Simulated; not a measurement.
**C3H8O2Si: density, localisation and related maps**

The calculation's input:

```
crystal:
  periodic: [false, false, false]
  atoms:
    - { symbol: C, position_ang: [-2.158, 0.0106, -0.0888] }
    - { symbol: C, position_ang: [-0.8756, 0.1678, -0.1289] }
    - { symbol: C, position_ang: [-0.2187, 1.4179, 0.3532] }
    - { symbol: O, position_ang: [-0.0742, -0.8803, -0.6669] }
    - { symbol: Si, position_ang: [1.5018, -1.0715, -0.6584] }
    - { symbol: O, position_ang: [2.0073, -1.2413, 0.9243] }
    - { symbol: H, position_ang: [-2.8166, 0.8454, 0.291] }
    - { symbol: H, position_ang: [-2.6543, -0.8231, -0.481] }
    - { symbol: H, position_ang: [-0.9064, 2.1874, 0.7376] }
    - { symbol: H, position_ang: [0.4143, 1.8764, -0.4034] }
    - { symbol: H, position_ang: [0.4468, 1.1978, 1.2464] }
    - { symbol: H, position_ang: [2.87461, -0.77461, 0.82387] }
    - { symbol: H, position_ang: [1.8366, -2.2429, -1.424] }
    - { symbol: H, position_ang: [1.305, -1.608, 1.5348] }
basis:
  gaussian: { orbitals: "6-31G" }
hamiltonian:
  xc: pbe0
  dispersion: d4
relax:
  f_tol: 0.02
  max_steps: 50
output:
  orbitals: {}
```

Launched as:

```sh
dft run input.yaml --threads 1 --pin off --max-ram 2048MiB --backend cpu --events-out ev --progress --plain --runs-dir out
```

The fields are those of the relaxed geometry.

All numbers below come from RKS PBE0-D4/6-31G.

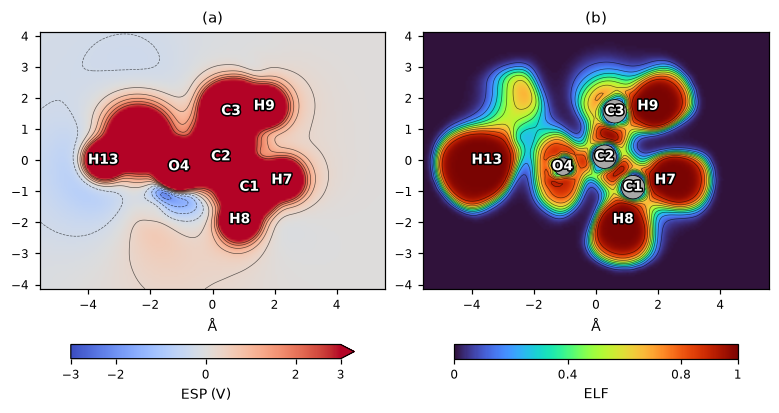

Figure 1. (a) molecular electrostatic potential; (b) electron localisation function on the plane of atoms C3, C2 and O4. Grey discs cover the atomic cores in the ELF map.

Question: Describe what can be read from this map.

Answer: The plane passes through C, O and H nuclei. C–C (1.34 Å): the ELF peaks at about 0.95 between the atoms (a short, multiple covalent bond). C–O (1.38 Å): the ELF peaks at about 0.85 between the atoms: a shared but strongly polarised pair. C–C (1.50 Å): the ELF peaks at about 0.95 between the atoms, as expected for a covalent bond. C–H (1.08 Å): the ELF climbs to about 1 towards the hydrogen, as it does in any bond to H; a covalent bond by its length. The ELF also peaks beside O4, away from the bonds: lone-pair regions. In this plane, outside the dense part of the molecule, the potential is most negative (−1.6 V) near O4.

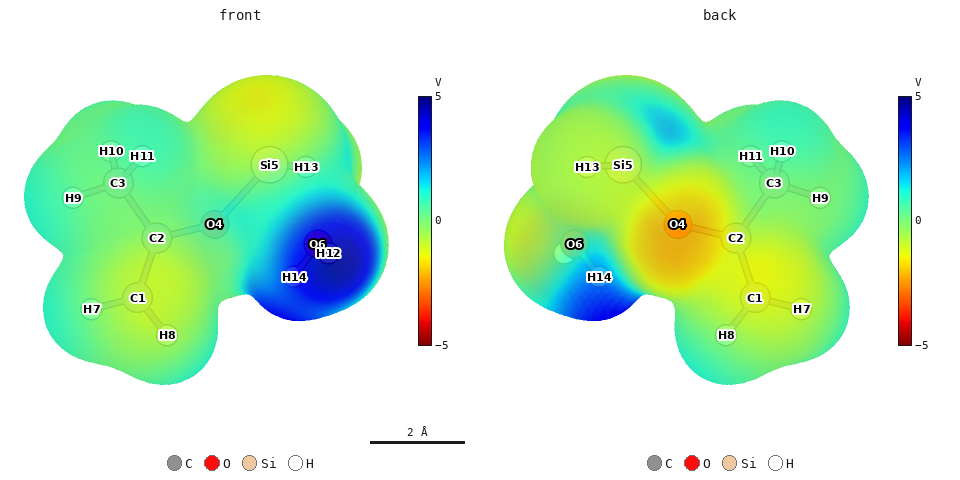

Figure 2. The electrostatic potential painted on the density surface at 0.004 e/bohr³, seen from the front and from behind; red is negative and blue positive.

Question: Where is the surface potential most negative and most positive?

Answer: The most negative region (about −2.2 V) lies over O4, the most positive (about +4.5 V) over H12. O4 is a likely acceptor of a hydrogen bond.

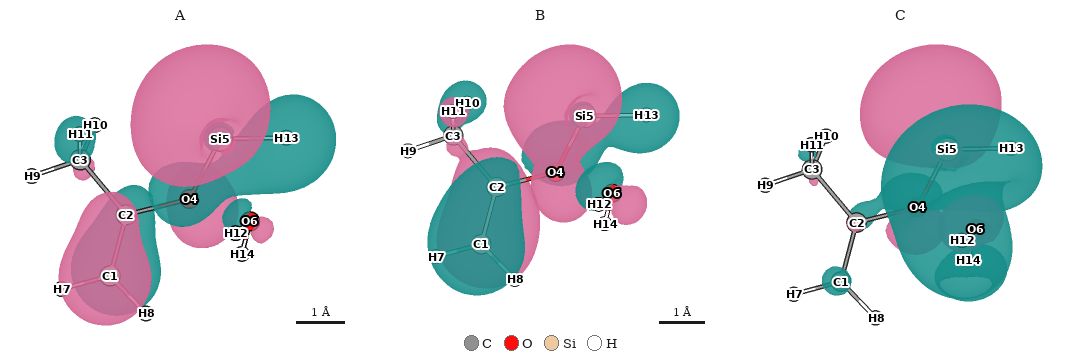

Figure 3. Three frontier orbitals at ±0.08 Å⁻³ᐟ² (teal and pink are the two phases), in no order.

Question: Order the three orbitals by energy and name them.

Answer: B is the HOMO−1 (−6.36 eV). By Hirshfeld shares it lies mainly on C1 (about 30 %), Si5 (about 25 %), C2 (about 15 %) and O4 (about 15 %). A is the HOMO (−5.65 eV). Its weight (Hirshfeld) is mainly on Si5 (about 45 %), O4 (about 15 %), C1 (about 15 %), H13 (about 10 %) and C2 (about 5 %). C is the LUMO (−0.52 eV). It lies mainly on Si5 (about 60 %), O6 (about 10 %) and H12 (about 10 %).

Question: What is the HOMO–LUMO gap?

Answer: 5.13 eV between the orbital energies.

Run time: the PBE0-D4/6-31G relaxation behind this (14 atoms in its input) took 3.5 min on one thread of Arm Neoverse V1, with a peak memory of 0.18 GiB. The host was shared with other jobs. The program was a development build.
